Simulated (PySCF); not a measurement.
# C₃H₆CuNS₂ (Cu(SMe2)(NCS)): what the fields show

Input file:

```
{"job": {"kind": "uv", "xc": "wB97X-D", "basis": "def2-SVPD", "ip": false, "nstates": 15}, "charge": 0, "multiplicity": 1}
Cu    -0.820401     0.031319    -1.072274
S     -0.714566     0.020642     1.115553
C      0.424959     1.368080     1.514468
C      0.303898    -1.420125     1.514114
H      1.358921     1.280071     0.943682
H      0.629951     1.362489     2.594274
H     -0.081365     2.304638     1.246950
H      1.240791    -1.415477     0.941630
H      0.510461    -1.430748     2.593565
H     -0.283336    -2.309148     1.248942
N     -0.863899     0.043084    -2.881004
C     -0.848258     0.051224    -4.068041
S     -0.826536     0.061841    -5.669648
```

Launched as:

```sh
OMP_NUM_THREADS=1 python probes_run.py task.json out
```

Geometry: PBE0-D3(BJ)/def2-SVP.

Level of theory: wB97X-D/def2-SVPD, SCF density, gas phase in PySCF 2.14.0.

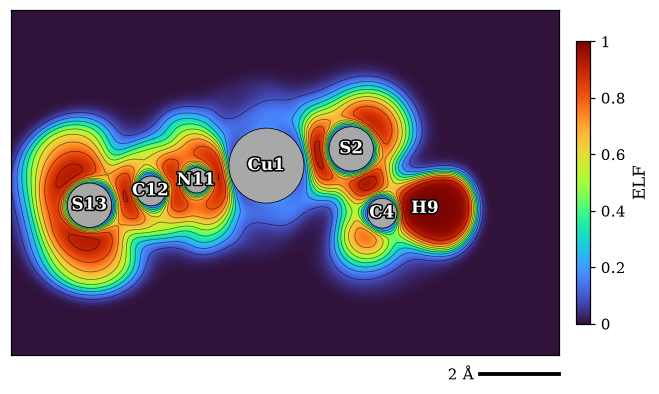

Figure 1. ELF on the plane of atoms Cu1, S2 and C4. Grey discs cover the atomic cores.

Question: What do the fields say about this system?

Answer:
- The section cuts through Cu, S, C, H and N sites.
- C–N (1.19 Å): the ELF peaks at about 0.85 between the atoms (a short, multiple covalent bond).
- C–S (1.60 Å): the ELF peaks at about 0.90 between the atoms, as expected for localised, covalent bonding.
- Cu–N (1.81 Å): the ELF peaks at about 0.90 in the valence shell of N, 0.6 Å from its nucleus, and is about 0.20 at the midpoint.
- Cu–S (2.19 Å): the ELF peaks at about 0.95 between the atoms.
- C–H (1.10 Å): the ELF climbs to about 1 towards the hydrogen, as it does in any bond to H (a covalent bond by its length).
- The ELF also peaks beside S13, away from the bonds: lone-pair regions.

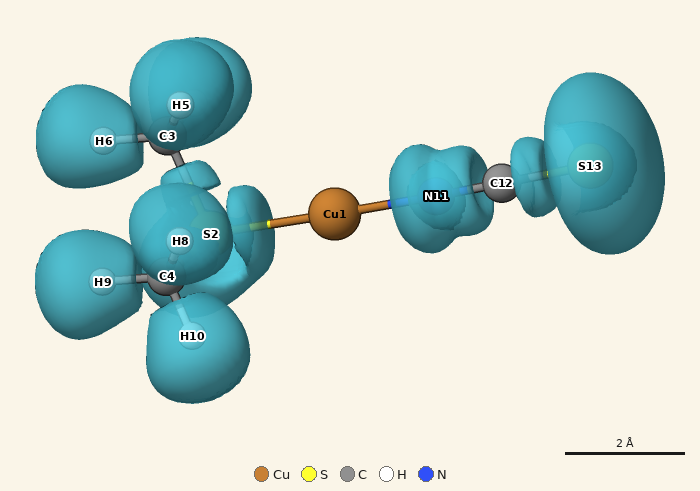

Figure 2. Isosurface of the ELF at 0.75 (cyan), seen at a tilt. Core shells and regions of very low density are left out.

Question: Where are the electrons localised?

Answer: At this value the surface marks out one region between bonded C–S atoms (shared pairs), six regions around hydrogen nuclei, one region on N in which the atom's valence shell and bonds are merged, one region on S in which the atom's valence shell and bonds are merged and one ring or bowl of non-bonding electrons around S.

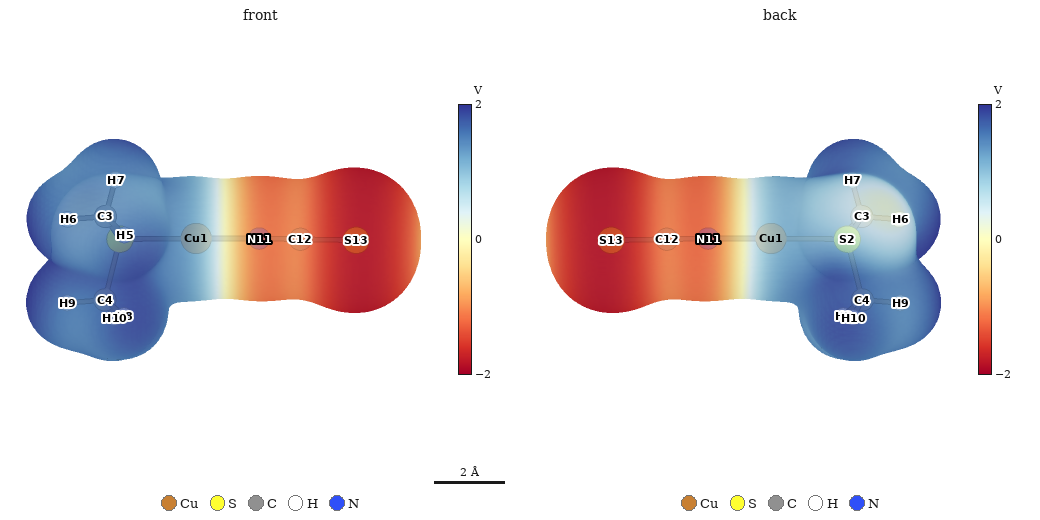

Figure 3. The electrostatic potential painted on the density surface at 0.002 e/bohr³, seen from the front and from behind; red is negative and blue positive.

Question: Which sites attract a positive test charge, and which a negative one?

Answer: A positive charge is drawn to the negative regions and a negative charge to the positive ones. The most negative region (about −1.9 V) lies over S13, the most positive (about +2.0 V) over H6 and H9.

Question: How polar is the molecule by this calculation?

Answer: Its dipole moment is 12.21 D.

Run time: the TDDFT wB97X-D/def2-SVPD run behind this (13 atoms in its input) took 2.4 min of wall time on one thread of AMD EPYC, with a peak memory of 1.1 GiB. The host was shared, so the time is rough.
